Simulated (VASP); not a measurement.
# Density of states by layer: Rh(110)

A slab of 9 layers with Rh(110) faces, relaxed. Computed with PBEsol in VASP (a plane-wave cutoff of 320 eV and 8 × 11 × 1 k-points). The curves give the density of states an atom of a layer. Energies come in steps of 0.2 eV.

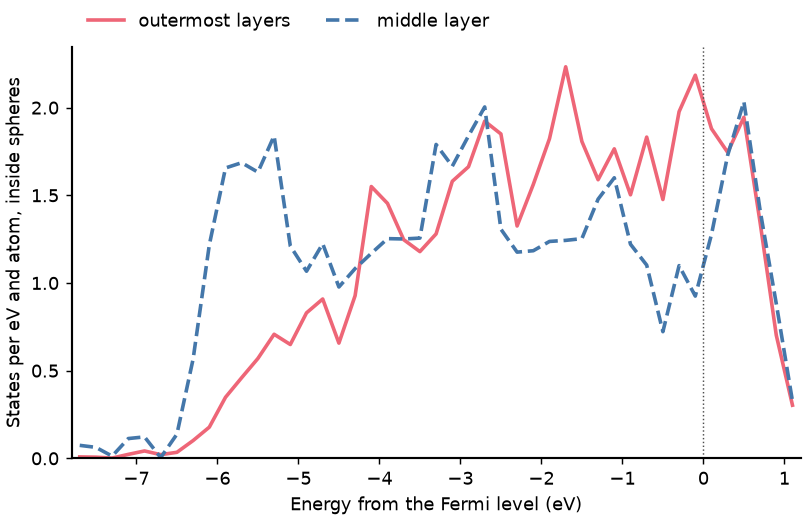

The filled d states are spread less widely at the surface: their standard deviation is 1.5 eV there and 1.8 eV in the middle. Atoms with fewer neighbours have narrower bands, which is what this shows. The centre of the filled d band lies 0.8 eV higher in the outermost layers. Spin–orbit coupling isn't included.

The run (VASP, SCF, PBEsol, Rh, 9 atoms, k-mesh 8×11×1, cutoff 320 eV) took 1.8 min on 4 MPI ranks of AMD EPYC 7R43 (Zen 3), shared host.
